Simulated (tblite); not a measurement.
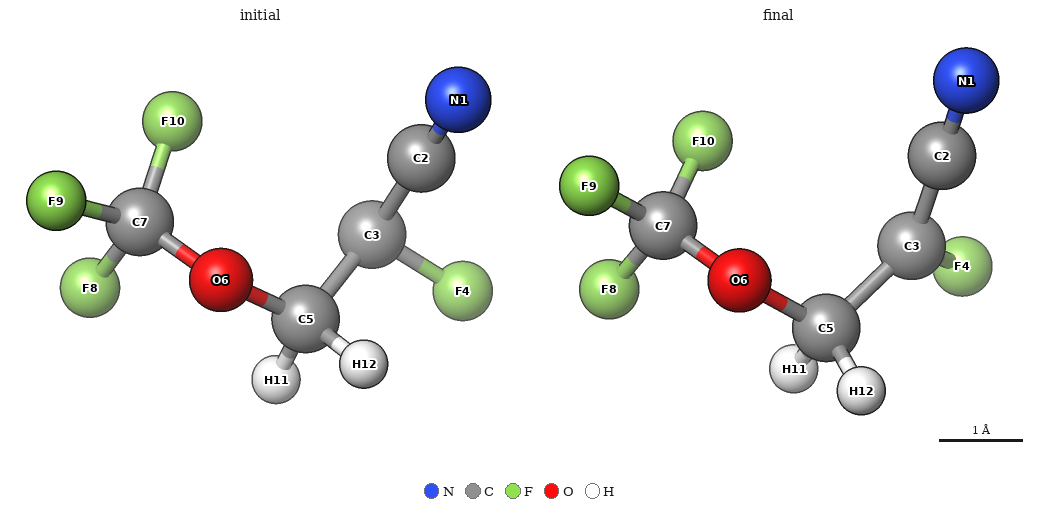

The structure of C4H2F4NO (multiplicity 2) before (left) and after (right) a relaxation, at one scale.

A ball-and-stick model, seen at a tilt.

The calculation used tblite 0.8.0, GFN2-xTB geometry optimisation, gas phase. 

**Describe what moved and what it gained.**

The largest move after the best rigid fit is that of F4, 0.48 Å. Largest moves by element: F 0.48 Å, C 0.46 Å, H 0.42 Å, N 0.27 Å, O 0.06 Å. Near-neighbour distances that change, for instance: C2–C3 1.498 → 1.372 Å, C5–O6 1.356 → 1.430 Å, C7–F9 1.388 → 1.320 Å, C3–F4 1.393 → 1.337 Å. Among the angles between lasting bonds that change: C2–C3–C5 108.0° → 124.9°, C2–C3–F4 103.7° → 119.7°, F4–C3–C5 105.6° → 115.4°. Over 74 geometry steps the energy falls by 1.245 eV.

The GFN2-xTB geometry optimisation behind this (12 atoms in its input) took 0.39 s (wall time) on one thread of Arm Neoverse V1, with a peak memory of 0.18 GiB. The host was shared, so the time is rough.
